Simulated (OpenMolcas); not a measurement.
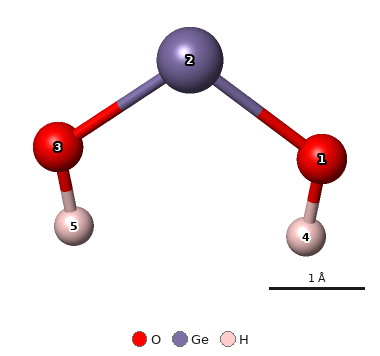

The structure as given in the input (ball-and-stick view, seen at a tilt; atoms are numbered from 1 in the order of the input). Sticks mark near contacts. Bond lengths as drawn: Ge–O 1.79 Å and H–O 0.96 Å.

## Excited-state calculation, with input and output: GeH2O2

- system: GeH2O2, SMILES [OH][Ge][OH]
- method: CASPT2/aug-cc-pVDZ (OpenMolcas 26.06)

The geometry comes from this level: PBE0-D4/def2-TZVP.

**The input**
```
>>> EXPORT MOLCAS_PRINT=2
&GATEWAY
Coord
5
angstrom
O       -1.341000      -0.099500      -0.377400
Ge      -0.316400      -0.895800       0.855300
O        1.281900      -0.142300       0.570200
H       -0.940900       0.550800      -0.961500
H        1.366400       0.513200      -0.127900
Basis = aug-cc-pVDZ
Group = NoSym
RICD
&SEWARD
&RASSCF
FileOrb = $CurrDir/step2.RasOrb
Spin = 1
Nactel = 6 0 0
Inactive = 22
Ras2 = 6
CIRoot = 3 3 1
OrbListing = Nothing
OrbAppear = Compact
&CASPT2
Multistate = all
Frozen = 50
```

Launch command:
```bash
export MOLCAS_MEM=1860
pymolcas step10.input > step10.log
```

**What the program printed**
```
--- Start Module: gateway ---

                                              &GATEWAY

                       available to each process: 1.9 GB of memory, 1 thread

++    Symmetry information:
      ---------------------

                    Character Table for C1

                             E
                    a        1  x, y, xy, Rz, z, xz, Ry, yz, Rx, I
--

++    Basis set information:
      ----------------------

      Basis set label: O.AUG-CC-PVDZ.........

      Electronic valence basis set:
      ------------------
      Associated Effective Charge   8.000000 au
      Associated Actual Charge      8.000000 au
      Nuclear Model: Point charge

      Shell  nPrim  nBasis  Cartesian Spherical Contaminant
         s      10       4        X
         p       5       3        X
         d       2       2                 X

      Basis set label: GE.AUG-CC-PVDZ.........

      Electronic valence basis set:
      ------------------
      Associated Effective Charge  32.000000 au
      Associated Actual Charge     32.000000 au
      Nuclear Model: Point charge

      Shell  nPrim  nBasis  Cartesian Spherical Contaminant
         s      15       6        X
         p      12       5        X
         d       7       3                 X

      Basis set label: O.AUG-CC-PVDZ.........

      Electronic valence basis set:
      ------------------
      Associated Effective Charge   8.000000 au
      Associated Actual Charge      8.000000 au
      Nuclear Model: Point charge

      Shell  nPrim  nBasis  Cartesian Spherical Contaminant
         s      10       4        X
         p       5       3        X
         d       2       2                 X

      Basis set label: H.AUG-CC-PVDZ.........

      Electronic valence basis set:
      ------------------
      Associated Effective Charge   1.000000 au
      Associated Actual Charge      1.000000 au
      Nuclear Model: Point charge

      Shell  nPrim  nBasis  Cartesian Spherical Contaminant
         s       5       3        X
         p       2       2        X
--

++    Molecular structure info:
      -------------------------

                    ************************************************
                    **** Cartesian Coordinates / bohr, angstrom ****
                    ************************************************

     Center  Label                x              y              z                     x              y              z
        1      O1              -2.534123      -0.188028      -0.713183             -1.341000      -0.099500      -0.377400
        2      GE2             -0.597909      -1.692817       1.616283             -0.316400      -0.895800       0.855300
        3      O3               2.422440      -0.268908       1.077522              1.281900      -0.142300       0.570200
        4      H4              -1.778043       1.040861      -1.816972             -0.940900       0.550800      -0.961500
        5      H5               2.582122       0.969807      -0.241696              1.366400       0.513200      -0.127900

                    ***************************************
                    *    InterNuclear Distances / bohr    *
                    ***************************************

               1 O1            2 GE2           3 O3            4 H4            5 H5
    1 O1       0.000000
    2 GE2      3.382266        0.000000
    3 O3       5.270738        3.382350        0.000000
    4 H4       1.816638        4.544551        5.266654        0.000000
    5 H5       5.266768        4.544695        1.816659        4.636548        0.000000

                    *******************************************
                    *    InterNuclear Distances / angstrom    *
                    *******************************************

               1 O1            2 GE2           3 O3            4 H4            5 H5
    1 O1       0.000000
    2 GE2      1.789818        0.000000
    3 O3       2.789154        1.789862        0.000000
    4 H4       0.961324        2.404873        2.786993        0.000000
    5 H5       2.787053        2.404949        0.961335        2.453556        0.000000
--

            Nuclear Potential Energy            189.66208357 au

--- Stop Module: gateway /rc=_RC_ALL_IS_WELL_ ---

--- Start Module: seward ---

                                              &SEWARD

                       available to each process: 1.9 GB of memory, 1 thread

               SEWARD will generate:
                  Multipole Moment integrals up to order  2
                  Kinetic Energy integrals
                  Nuclear Attraction integrals (point charge)
                  One-Electron Hamiltonian integrals
                  Velocity integrals
                  Orbital angular momentum around ( -0.4186  -1.2084   1.1418 )
                  Velocity quadrupole around ( -0.4186  -1.2084   1.1418 )
                  RI decomposed two-electron repulsion integrals stored Cholesky style
                   - acCD auxiliary basis
                   - CD Threshold:   1.00E-04

                   Integrals are discarded if absolute value <: 1.00E-14
                   Integral cutoff threshold is set to       <: 1.00E-16

            Nuclear Potential Energy            189.66208357 au

      Basis set specifications :
      Symmetry species         a
      Basis functions          100

--- Stop Module: seward /rc=_RC_ALL_IS_WELL_ ---

--- Start Module: rasscf ---

                                              &RASSCF

                       available to each process: 1.9 GB of memory, 1 thread

      Header of the ONEINT file:
      --------------------------

      OrdInt status: non-squared

      Cartesian coordinates in angstrom:
      -----------------------------------------------------
      No.  Label        X            Y            Z
      -----------------------------------------------------
       1   O1        -1.34100000  -0.09950000  -0.37740000
       2   GE2       -0.31640000  -0.89580000   0.85530000
       3   O3         1.28190000  -0.14230000   0.57020000
       4   H4        -0.94090000   0.55080000  -0.96150000
       5   H5         1.36640000   0.51320000  -0.12790000
      -----------------------------------------------------
      Nuclear repulsion energy =  189.66208357

++    Wave function specifications:
      -----------------------------

      Number of closed shell electrons          44
      Number of electrons in active shells       6
      Max number of holes in RAS1 space          0
      Max nr of electrons in RAS3 space          0
      Number of inactive orbitals               22
      Number of active orbitals                  6
      Number of secondary orbitals              72
      Spin quantum number                      0.0
      State symmetry                             1
--

++    Orbital specifications:
      -----------------------

      Symmetry species                           1
                                                 a
      Frozen orbitals                            0
      Inactive orbitals                         22
      Active orbitals                            6
      RAS1 orbitals                              0
      RAS2 orbitals                              6
      RAS3 orbitals                              0
      Secondary orbitals                        72
      Deleted orbitals                           0
      Number of basis functions                100
--

++    CI expansion specifications:
      ----------------------------

      Number of CSFs                           175
      Number of spin combinations              210
      Number of determinants                   400
      Number of root(s) required                 3
      Root chosen for geometry opt.              3
      CI roots used                              1     2     3
      weights                                0.333 0.333 0.333
      highest root included in the CI            3
      max. size of the explicit Hamiltonian    175
--

++    Optimization specifications:
      ----------------------------

      RASSCF algorithm: LK RI/DF
      Maximum number of macro iterations       200
      Maximum number of SX iterations          100
      Threshold for RASSCF energy            1.000E-08
      Threshold for max MO rotation          1.000E-01
      Threshold for max BLB element          1.000E-04
      Level shift parameter                  5.000E-01
      Make Quasi-Newton update
--

      The MO-coefficients are taken from the file:
      step2.RasOrb
      Title: RASSCF average (pseudo-natural) orbitals

      Total molecular charge    0.00

      ************************************************************************************************************************
      *                                            Wave function control section                                             *
      ************************************************************************************************************************

                                         RASSCF iterations: Energy and convergence statistics
                                         ----------------------------------------------------

          iter iter root      energy       change     param      element    value   shift minimum  type update hh:mm:ss
 Nr of preliminary CI iterations:   1
      Total energies have been shifted. Add                -2000.00 au
        1   1    5    0  -226.17585998    0.00E+00   5.23E-05   20  34 1 -3.41E-05   0.32   0.00    SX    NO    0:00:00
        2   1    4    0  -226.17585999   -1.19E-08* -4.75E-05   20  34 1 -1.40E-05   0.32   0.00    SX    NO    0:00:00
        3   1    4    0  -226.17585999   -4.68E-09   4.40E-05   20  34 1 -1.21E-05   0.32   0.00    SX    NO    0:00:00
        4   1    4    0  -226.17586000   -3.61E-09   4.18E-05   20  34 1 -7.86E-06   0.32   0.00    SX    NO    0:00:00
      Convergence after  4 iterations
        5   1    4    0  -226.17586000   -2.68E-09   4.18E-05   27  33 1 -6.32E-06   0.32   0.00    SX    NO    0:00:00

      ************************************************************************************************************************
                                                      Wave function printout:
                       occupation of active orbitals, and spin coupling of open shells (u,d: Spin up or down)
      ************************************************************************************************************************

      Note: transformation to natural orbitals
      has been made, which may change the order of the CSFs.

      printout of CI-coefficients larger than  0.05 for root  1
      energy=   -2226.327389
      conf/sym  111111     Coeff  Weight
             1  222000  -0.98118 0.96272
             3  22u0d0  -0.07006 0.00491
            11  220200   0.07479 0.00559
            23  u2d200  -0.05166 0.00267
            29  202200   0.05165 0.00267
            38  ud2u0d   0.05026 0.00253
            46  022002   0.06241 0.00390
            48  2uud0d  -0.05376 0.00289
            54  uu2d0d   0.05157 0.00266

      printout of CI-coefficients larger than  0.05 for root  2
      energy=   -2226.122045
      conf/sym  111111     Coeff  Weight
             2  22ud00  -0.97414 0.94896
             6  2u20d0  -0.08205 0.00673
            24  u2dud0  -0.06423 0.00413
            26  u2du0d  -0.07823 0.00612
            35  ud2200  -0.08701 0.00757
            44  022u0d  -0.05888 0.00347
            51  u2ud0d   0.05327 0.00284
            82  udu20d   0.05162 0.00266
            94  02ud02   0.07067 0.00499

      printout of CI-coefficients larger than  0.05 for root  3
      energy=   -2226.078146
      conf/sym  111111     Coeff  Weight
             1  222000   0.07470 0.00558
             3  22u0d0  -0.89300 0.79745
             5  2u2d00   0.35054 0.12288
             9  u220d0   0.05227 0.00273
            18  2udud0   0.08255 0.00682
            29  202200   0.09777 0.00956
            36  ud2ud0  -0.06016 0.00362
            47  2uudd0  -0.08757 0.00767
            53  uu2dd0  -0.06455 0.00417
            72  20u2d0  -0.07754 0.00601
            84  uduudd   0.05871 0.00345
            95  02u0d2   0.06366 0.00405
           156  uuuddd  -0.05198 0.00270

      Natural orbitals and occupation numbers for root  1
      sym 1:   1.981617   1.982336   1.970550   0.035262   0.001136   0.029098

      Natural orbitals and occupation numbers for root  2
      sym 1:   1.952708   1.978406   1.015608   1.005014   0.006181   0.042082

      Natural orbitals and occupation numbers for root  3
      sym 1:   1.957596   1.809459   1.164766   0.193565   0.843143   0.031471

      ************************************************************************************************************************
      *                                                    Final results                                                     *
      ************************************************************************************************************************

++    Final optimization conditions:
      ------------------------------

      Average CI energy                           -2226.17586000
      RASSCF energy for state  3                  -2226.07814557
      Super-CI energy                                -0.00000000
      RASSCF energy change                           -0.00000000
      Max change in MO coefficients               1.563E-04
      Max non-diagonal density matrix element     4.179E-05
      Maximum BLB matrix element                 -6.323E-06
      (orbital pair  27,  33 in symmetry   1)
      Norm of electronic gradient            1.329E-01
--

      Final state energy(ies):
      ------------------------

::    RASSCF root number  1 Total energy:  -2226.32738921
::    RASSCF root number  2 Total energy:  -2226.12204522
::    RASSCF root number  3 Total energy:  -2226.07814557
      Von Neumann Entropy (Root   1) =  0.24460

      Mulliken population analysis for root number:  1
      -----------------------------------------------

++    Molecular charges:
      ------------------

      Mulliken charges per centre
      ---------------------------

                O1      GE2     O3      H4      H5
      Total    8.8360 30.7920  8.7328  0.8414  0.7978

      N-E     -0.8360  1.2080 -0.7328  0.1586  0.2022

      Total electronic charge=   50.000000

      Total            charge=   -0.000000
--

      Expectation values of various properties for root number:  1
      -----------------------------------------------------------

++    Molecular properties:
      ---------------------

      Charge (e):
                      =   -0.0000
      Dipole Moment (debye):
      Origin of the operator (angstrom)=   -0.2215   -0.6395    0.6042
                   X=  9.2838E-01               Y=  1.6976E+00               Z= -1.5666E+00           Total=  2.4896E+00
      Quadrupole Moment (debye*angstrom):
      Origin of the operator (angstrom)=   -0.2215   -0.6395    0.6042
                  XX= -3.3386E+01              XY=  1.3571E+00              XZ= -3.5982E+00              YY= -2.5116E+01
                  YZ= -1.9436E+00              ZZ= -2.6361E+01
      In traceless form (debye*angstrom)
                  XX= -7.6479E+00              XY=  2.0356E+00              XZ= -5.3973E+00              YY=  4.7580E+00
                  YZ= -2.9154E+00              ZZ=  2.8900E+00
--

      Von Neumann Entropy (Root   2) =  1.18752

      Mulliken population analysis for root number:  2
      -----------------------------------------------

++    Molecular charges:
      ------------------

      Mulliken charges per centre
      ---------------------------

                O1      GE2     O3      H4      H5
      Total    8.8240 30.9401  8.6246  0.8319  0.7794

      N-E     -0.8240  1.0599 -0.6246  0.1681  0.2206

      Total electronic charge=   50.000000

      Total            charge=   -0.000000
--

      Expectation values of various properties for root number:  2
      -----------------------------------------------------------

++    Molecular properties:
      ---------------------

      Charge (e):
                      =   -0.0000
      Dipole Moment (debye):
      Origin of the operator (angstrom)=   -0.2215   -0.6395    0.6042
                   X=  1.0609E+00               Y=  1.0839E+00               Z= -8.3993E-01           Total=  1.7337E+00
      Quadrupole Moment (debye*angstrom):
      Origin of the operator (angstrom)=   -0.2215   -0.6395    0.6042
                  XX= -3.2267E+01              XY=  3.4136E+00              XZ= -3.5022E+00              YY= -2.6835E+01
                  YZ= -5.7412E+00              ZZ= -2.7914E+01
      In traceless form (debye*angstrom)
                  XX= -4.8927E+00              XY=  5.1204E+00              XZ= -5.2534E+00              YY=  3.2555E+00
                  YZ= -8.6118E+00              ZZ=  1.6371E+00
--

      Von Neumann Entropy (Root   3) =  1.56084

      Mulliken population analysis for root number:  3
      -----------------------------------------------

++    Molecular charges:
      ------------------

      Mulliken charges per centre
      ---------------------------

                O1      GE2     O3      H4      H5
      Total    8.7436 30.6050  8.3608  1.0097  1.2808

      N-E     -0.7436  1.3950 -0.3608 -0.0097 -0.2808

      Total electronic charge=   50.000000

      Total            charge=   -0.000000
--

      Expectation values of various properties for root number:  3
      -----------------------------------------------------------

++    Molecular properties:
      ---------------------

      Charge (e):
                      =   -0.0000
      Dipole Moment (debye):
      Origin of the operator (angstrom)=   -0.2215   -0.6395    0.6042
                   X= -2.2538E+00               Y= -3.9195E+00               Z=  3.5677E+00           Total=  5.7594E+00
      Quadrupole Moment (debye*angstrom):
      Origin of the operator (angstrom)=   -0.2215   -0.6395    0.6042
                  XX= -4.3791E+01              XY= -2.9026E+00              XZ=  9.7472E-01              YY= -3.8941E+01
                  YZ=  8.7880E-01              ZZ= -3.7888E+01
      In traceless form (debye*angstrom)
                  XX= -5.3773E+00              XY= -4.3539E+00              XZ=  1.4621E+00              YY=  1.8990E+00
                  YZ=  1.3182E+00              ZZ=  3.4783E+00
--

      Average orbitals are written to the RASORB file
      Natural orbitals for root   1 are written to the RASORB.1 file
      Natural orbitals for root   2 are written to the RASORB.2 file
      Natural orbitals for root   3 are written to the RASORB.3 file
      Spin density orbitals for root   1 are written to the SPDORB.1 file
      Spin density orbitals for root   2 are written to the SPDORB.2 file
      Spin density orbitals for root   3 are written to the SPDORB.3 file

--- Stop Module: rasscf /rc=_RC_ALL_IS_WELL_ ---
           step10.SpdOrb.1 step10.SpdOrb.2 step10.SpdOrb.3 xmldump
--- Module rasscf spent 1 second ---

--- Start Module: caspt2 ---

                                              &CASPT2

                       available to each process: 1.9 GB of memory, 1 thread

 ###############################################################################
 ###############################################################################
 ###    WARNING: User changed nr of frozen orbitals.                         ###
 ###############################################################################
 ###    ERROR: Too many frozen orbitals!                                     ###
 ###############################################################################
--- Stop Module: caspt2 /rc=_RC_INPUT_ERROR_ ---

.####################.
.# User input error #.
.####################.

    Timing: Wall=2.91 User=2.60 System=0.29
```

**What the run reported**

- outcome: refused by the program
- basis functions: 100
- hardware: 1 thread of Intel Xeon (Granite Rapids), 64 GiB of memory available, shared host

**What went wrong**

Some settings of this run were drawn to be unusual or wrong (frozen set to 50 (from default)). The program refused the input.

The OpenMolcas run behind this (5 atoms in its input) lasted 3.3 s of wall time on one thread of Intel Xeon 6975P-C (Granite Rapids). The machine was shared, so the time is rough.
